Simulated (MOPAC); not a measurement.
# AlNH2BrF (SMILES [NH2][Al]([F])[Br]) at MNDOD

What is the adiabatic ionisation energy of AlNH2BrF at MNDOD? 

Program for the calculation: MOPAC 23.2.5.

1 further run of the same task is left out (set aside as unsound or not needed).

## Step 1: The system as given

AlNH2BrF has 6 atoms, charge 0, and is taken as a singlet. SMILES: `[NH2][Al]([F])[Br]`. All atoms were displaced at random from a relaxed shape. The run starts from this shape.

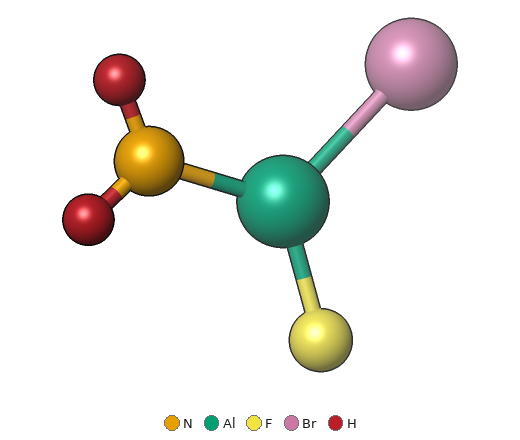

Viewed from a chosen angle; nitrogen amber, aluminium teal, fluorine yellow, bromine pink, hydrogen red.

## Step 2: A geometry optimisation at MNDOD

File run.mop:

```
MNDOD CYCLES=300 GNORM=0.05 DISP PRECISE MULLIK AUX(PRECISION=9) THREADS=1
AlBrFH2N charge 0

N     -0.201657 1     0.976173 1    -0.050575 1
Al     0.254661 1    -0.686240 1     0.122408 1
F      1.401358 1    -1.141680 1     1.208380 1
Br    -0.706625 1    -2.290515 1    -1.153193 1
H      0.201000 1     1.732889 1     0.501598 1
H     -0.878511 1     1.338422 1    -0.681010 1
```

On the command line:

```sh
$ mopac run.mop
```

run.out:

```text
MOPAC v23.2.5
MNDOD CALCULATION RESULTS
[...]
 *  GNORM      - EXIT WHEN GRADIENT NORM DROPS BELOW 0.050
[...]
           Empirical Formula: H2 N Al F Br  =     6 atoms
      MOLECULAR POINT GROUP   :   Cs
[...]
 CYCLE:     1 TIME:   0.008 TIME LEFT:  2.00D  GRAD.:   115.828 HEAT: -145.0806
[...]
 CYCLE:    24 TIME:   0.000 TIME LEFT:  2.00D  GRAD.:     0.038 HEAT: -149.6852
[...]
     SCF FIELD WAS ACHIEVED
[...]
                              SUM =       -149.68517 KCAL/MOL = FINAL HEAT OF FORMATION
          TOTAL ENERGY            =      -1017.49811 EV
          ELECTRONIC ENERGY       =      -2137.88494 EV
          CORE-CORE REPULSION     =       1120.38682 EV
          COSMO AREA              =        117.88 SQUARE ANGSTROMS
          COSMO VOLUME            =        105.65 CUBIC ANGSTROMS
          GRADIENT NORM           =          0.03823          =       0.01561 PER ATOM
          IONIZATION POTENTIAL    =         11.154221 EV
          HOMO LUMO ENERGIES (EV) =        -11.154  0.227
          NO. OF FILLED LEVELS    =         12
          MOLECULAR WEIGHT        =        141.9064         POINT GROUP:  Cs
[...]
                             CARTESIAN COORDINATES
   1    N       -0.220915130     1.011250374    -0.062507250
   2   Al        0.239671099    -0.701769415     0.101109455
   3    F        1.448095701    -1.179856624     1.251575884
   4   Br       -0.706351368    -2.285050458    -1.151915959
   5    H        0.174056848     1.762997923     0.474395647
   6    H       -0.907571629     1.374990940    -0.698037470
           Empirical Formula: H2 N Al F Br  =     6 atoms
      MOLECULAR POINT GROUP   :   Cs
[...]
              NET ATOMIC CHARGES AND DIPOLE CONTRIBUTIONS
  ATOM NO.   TYPE          CHARGE      No. of ELECS.   s-Pop       p-Pop       d-Pop
    1          N          -0.478377        5.4784     1.48886     3.98952
    2         Al           0.616199        2.3838     0.65487     1.30783     0.42111
    3          F          -0.298763        7.2988     1.81452     5.48424
    4         Br          -0.176552        7.1766     1.92567     5.24414     0.00674
    5          H           0.168587        0.8314     0.83141
    6          H           0.168906        0.8311     0.83109
 DIPOLE           X         Y         Z       TOTAL
 POINT-CHG.    -0.857     1.773    -0.558     2.047
 HYBRID         0.122     0.814     0.272     0.867
 SUM           -0.735     2.587    -0.287     2.705
[...]
 * JOB ENDED NORMALLY *
[...]
```

Run time: 0.1 s. Hardware: 1 thread of Arm Neoverse V1, shared host.

The path in brief:

```
step  energy from the first frame kept (eV)  largest force (eV/Å)
   0                                 0.0000                3.4971
   1                                -0.1477                1.4630
   2                                -0.1811                0.6792
   3                                -0.1910                0.3983
   4                                -0.1957                0.3026
   5                                -0.1974                0.2513
   6                                -0.1974                0.2631
   7                                -0.1987                0.0499
   8                                -0.1989                0.0424
   9                                -0.1994                0.0432
  10                                -0.1995                0.0236
  11                                -0.1996                0.0275
  12                                -0.1996                0.0180
  13                                -0.1996                0.0144
  14                                -0.1996                0.0123
  15                                -0.1997                0.0081
  16                                -0.1997                0.0049
  17                                -0.1997                0.0047
  18                                -0.1997                0.0042
  19                                -0.1997                0.0024
  20                                -0.1997                0.0021
  21                                -0.1997                0.0018
  22                                -0.1997                0.0012
  23                                -0.1997                0.0010
```

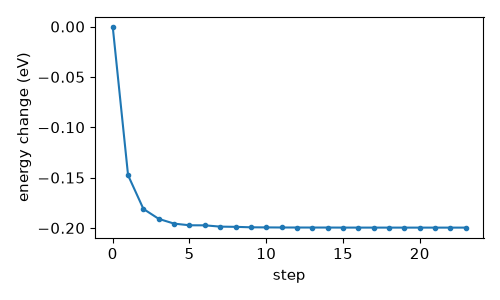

Energy along the run.

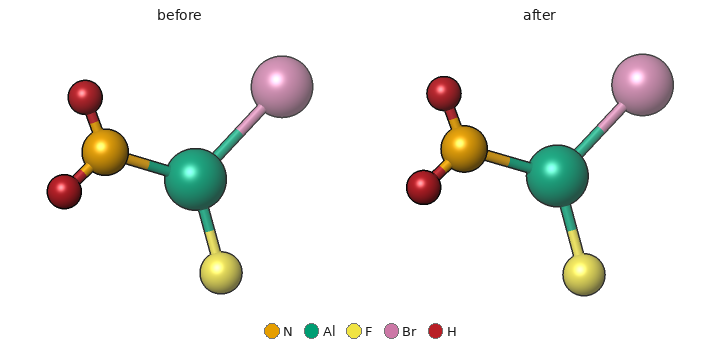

Before and after, at one scale.

After the run. Bond lengths: N1–Al2 1.781 Å, Al2–F3 1.736 Å, Al2–Br4 2.230 Å, N1–H5 1.005 Å, N1–H6 1.004 Å. Angles: N1–Al2–F3 120.4°, N1–Al2–Br4 121.4°, F3–Al2–Br4 118.2°, Al2–N1–H5 124.7°, Al2–N1–H6 125.7°, H5–N1–H6 109.6°.

## Step 3: The doublet cation: a geometry optimisation at MNDOD

File albrfh2n.mop:

```
MNDOD GNORM=0.05 CYCLES=300 CHARGE=1 DISP UHF AUX(PRECISION=9) THREADS=1
job AlBrFH2N

N -0.220915 1 1.011250 1 -0.062507 1
Al 0.239671 1 -0.701769 1 0.101109 1
F 1.448096 1 -1.179857 1 1.251576 1
Br -0.706351 1 -2.285050 1 -1.151916 1
H 0.174057 1 1.762998 1 0.474396 1
H -0.907572 1 1.374991 1 -0.698037 1
```

On the command line:

```sh
$ mopac albrfh2n.mop
```

albrfh2n.out:

```text
MOPAC v23.2.5
MNDOD CALCULATION RESULTS
[...]
 *  GNORM      - EXIT WHEN GRADIENT NORM DROPS BELOW 0.050
[...]
           Empirical Formula: H2 N Al F Br  =     6 atoms
      MOLECULAR POINT GROUP   :   Cs
[...]
 CYCLE:     1 TIME:   0.008 TIME LEFT:  2.00D  GRAD.:   186.178 HEAT:  95.13479
[...]
 CYCLE:    71 TIME:   0.000 TIME LEFT:  2.00D  GRAD.:     0.247 HEAT:  74.24301
[...]
     SCF FIELD WAS ACHIEVED
[...]
                              SUM =         74.24301 KCAL/MOL = FINAL HEAT OF FORMATION
          TOTAL ENERGY            =      -1007.78786 EV
          ELECTRONIC ENERGY       =      -2104.20747 EV
          CORE-CORE REPULSION     =       1096.41961 EV
          COSMO AREA              =        120.81 SQUARE ANGSTROMS
          COSMO VOLUME            =        108.92 CUBIC ANGSTROMS
          GRADIENT NORM           =          0.24728          =       0.10095 PER ATOM
          IONIZATION POTENTIAL    =         16.116226 EV
          ALPHA SOMO LUMO (EV)    =        -16.126 -5.797
          BETA  SOMO LUMO (EV)    =        -16.116 -7.717
          NO. OF ALPHA ELECTRONS  =         12
          NO. OF BETA  ELECTRONS  =         11
          MOLECULAR WEIGHT        =        141.9064         POINT GROUP:  Cs
[...]
                             CARTESIAN COORDINATES
   1    N       -0.221260439     1.058128594    -0.058829499
   2   Al        0.311340411    -0.980303280     0.128374344
   3    F        1.495952657    -0.957099113     1.353660121
   4   Br       -0.772994946    -2.263854043    -1.221558263
   5    H        0.241494608     1.810995884     0.432468304
   6    H       -0.958927771     1.437516676    -0.634016227
           Empirical Formula: H2 N Al F Br  =     6 atoms
      MOLECULAR POINT GROUP   :   Cs
[...]
              NET ATOMIC CHARGES AND DIPOLE CONTRIBUTIONS
  ATOM NO.   TYPE          CHARGE      No. of ELECS.   s-Pop       p-Pop       d-Pop
    1          N          -0.047662        5.0477     1.60661     3.44105
    2         Al           0.743303        2.2567     0.69337     1.18726     0.37606
    3          F          -0.227595        7.2276     1.81031     5.41729
    4         Br           0.119995        6.8800     1.92476     4.94807     0.00718
    5          H           0.208455        0.7915     0.79154
    6          H           0.203503        0.7965     0.79650
 DIPOLE           X         Y         Z       TOTAL
 POINT-CHG.    -0.640     6.238     0.452     6.287
 HYBRID         0.203     1.518     0.485     1.606
 SUM           -0.437     7.756     0.937     7.825
[...]
                    (S**2)  =    0.756338
[...]
 * JOB ENDED NORMALLY *
[...]
```

Run time: 0.28 s. Hardware: 1 thread of Arm Neoverse V1, shared host.

The path in brief:

| step | energy from the first frame kept (eV) | largest force (eV/Å) |
| --- | --- | --- |
| 0 | 0.0000 | 6.7386 |
| 3 | -0.8190 | 1.3692 |
| 6 | -0.8828 | 0.3059 |
| 9 | -0.8984 | 0.1839 |
| 12 | -0.9051 | 0.0618 |
| 15 | -0.9053 | 0.0161 |
| 18 | -0.9054 | 0.0100 |
| 21 | -0.9054 | 0.0049 |
| 24 | -0.9054 | 0.0061 |
| 27 | -0.9054 | 0.0025 |
| 30 | -0.9054 | 0.0032 |
| 33 | -0.9054 | 0.0034 |
| 36 | -0.9056 | 0.0096 |
| 39 | -0.9059 | 0.0114 |
| 42 | -0.9060 | 0.0069 |
| 45 | -0.9060 | 0.0076 |
| 48 | -0.9060 | 0.0069 |
| 51 | -0.9059 | 0.0077 |
| 54 | -0.9060 | 0.0073 |
| 57 | -0.9060 | 0.0069 |
| 60 | -0.9060 | 0.0073 |
| 63 | -0.9060 | 0.0069 |
| 66 | -0.9059 | 0.0119 |
| 69 | -0.9060 | 0.0073 |
| 70 | -0.9060 | 0.0072 |

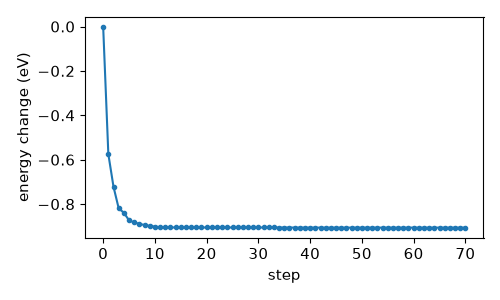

Energy along the run.

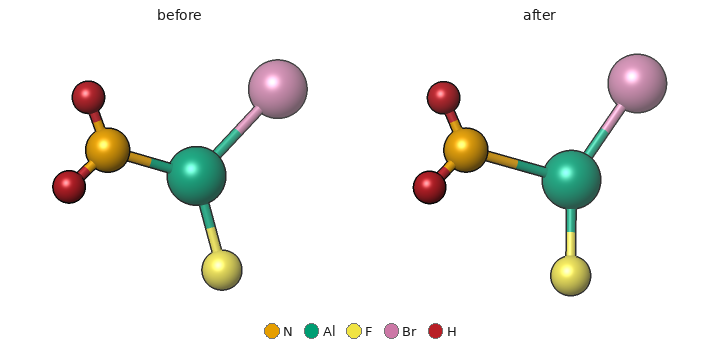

Before and after, at one scale.

After the run. Bond lengths: N1–Al2 2.115 Å, Al2–F3 1.704 Å, Al2–Br4 2.155 Å, N1–H5 1.011 Å, N1–H6 1.009 Å. Angles: N1–Al2–F3 103.0°, N1–Al2–Br4 113.1°, F3–Al2–Br4 143.9°, Al2–N1–H5 124.0°, Al2–N1–H6 126.6°, H5–N1–H6 109.4°.

## Step 4: What came out

Level: MNDOD.

| quantity | value |
| --- | --- |
| run 1, MNDOD: total energy at the end | -37.39237 Eh |
| run 1, MNDOD: dipole moment | 2.71 D |
| run 1, MNDOD: HOMO energy | -11.15 eV |
| run 1, MNDOD: LUMO energy | 0.23 eV |
| run 1, MNDOD: HOMO–LUMO gap | 11.38 eV |
| run 1, MNDOD: heat of formation | -149.7 kcal/mol |
| doublet cation: total energy at the end | -37.03552 Eh |
| doublet cation: HOMO energy (over α and β) | -16.12 eV |
| doublet cation: LUMO energy (over α and β) | -7.72 eV |
| doublet cation: heat of formation | 74.2 kcal/mol |
| doublet cation: ⟨S²⟩ | 0.756 |
| adiabatic ionisation energy (to the doublet cation, no zero-point term) | 9.710 eV |

**Reading.** The adiabatic ionisation energy (to the doublet cation, no zero-point term) is 9.71 eV (224 kcal/mol). The optimisation (run 1, MNDOD) took 23 steps and changed the energy by -0.200 eV. The optimisation (doublet cation) took 70 steps and changed the energy by -0.906 eV.
